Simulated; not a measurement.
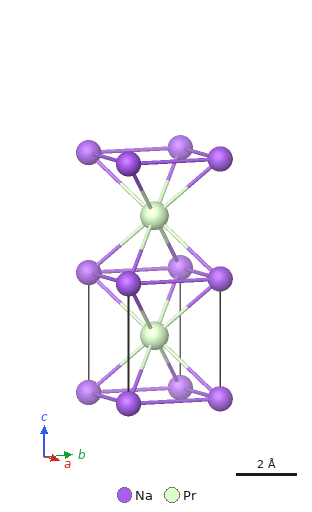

This is the input geometry for a relaxation of solid NaPr (a generated structure, set up in P4/mmm) (coarse preliminary run). Style: ball-and-stick. Shown: the cell of the calculation, repeated 1 × 1 × 2 with one cell outlined, slightly off an axis.

All numbers below come from an electronic-structure code, DFT PBE, scalar-relativistic, plane waves, PAW; 4f electrons in the core of a trivalent norm-conserving potential.

Input
```yaml
crystal:
  lattice:
    - [3.37309632, 0.0, 0.0]
    - [0.0, 3.37309632, 0.0]
    - [0.0, 0.0, 4.07695151]
  atoms:
    - { symbol: Na, position: [0.0, 0.0, 0.0] }
    - { symbol: Pr, position: [0.5, 0.5, 0.5] }
basis:
  ecutwfc: 660
kpoints:
  mp_grid: { grid: [6, 6, 4] }
hamiltonian:
  xc: pbe
  pseudopotentials:
    kind: paw
    paw: { Pr: "pseudopotentials/pbe/nc/lanthanide_3plus/Pr.nc.paw" }
scf:
  occupations: { method: gaussian, width: 0.1 }
  lower_state_search: "off"
output:
  forces: true
  stress: true
  eigenvalues: true
relax:
  adjacent_minimum: "off"
  f_tol: 0.04
  max_steps: 70
  cell: { stress_tol: 0.4 }
```

Run as
```bash
dft run input.yaml --threads 1 --pin off --max-ram 2560MiB --backend cpu --events-out ev --progress --plain --runs-dir out
```

Q: Predict the outcome.

A: The energy falls by 1.041 eV per cell of the calculation in 13 accepted moves (16 points after the start). All forces vanish by symmetry, so only the cell relaxes. Pressure: 16.90 GPa at the start and 0.03 GPa at the end. The line search rejected the trial step at point 8 of the run. At 2 points the geometry stayed and the basis and grid were re-selected for the new cell (energy shift of 53.9 meV per cell of the calculation at most each time). The atoms keep their places relative to the cell (all moves are under 0.005 Å). The drawn cell changes as follows: a = b 3.373 → 3.454 Å (+2.4 %), c 4.077 → 6.023 Å (+47.7 %); the volume changes by +54.9 %. Near-neighbour distances that change, for instance: Na1–Pr2 3.138 → 3.877 Å, Na1–Na1 3.373 → 3.454 Å, Pr2–Pr2 3.373 → 3.454 Å. The space group stays P4/mmm (No. 123).

The structure at the end:

```
CELL_PARAMETERS angstrom
3.45432 0.00000 0.00000
0.00000 3.45432 0.00000
0.00000 0.00000 6.02290
ATOMIC_POSITIONS crystal
Na 0.00000 0.00000 0.00000
Pr 0.50000 0.50000 0.50000
```

The end point in the same view:

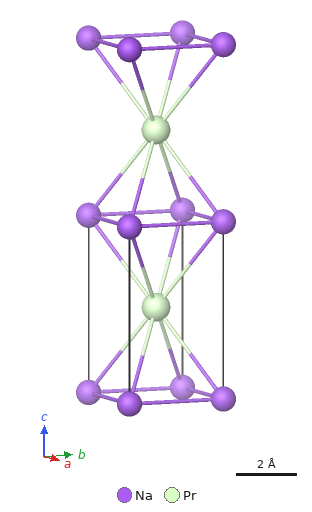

Limits of the set-up: the k-point mesh is coarse for a cell with partly filled bands.

Time and hardware: the PBE cell relaxation behind this (2 atoms in its input) took 1.7 min of wall time on one thread of AMD EPYC (Zen 3), with a peak memory of 0.38 GiB. The host was shared, and the program was a development build.
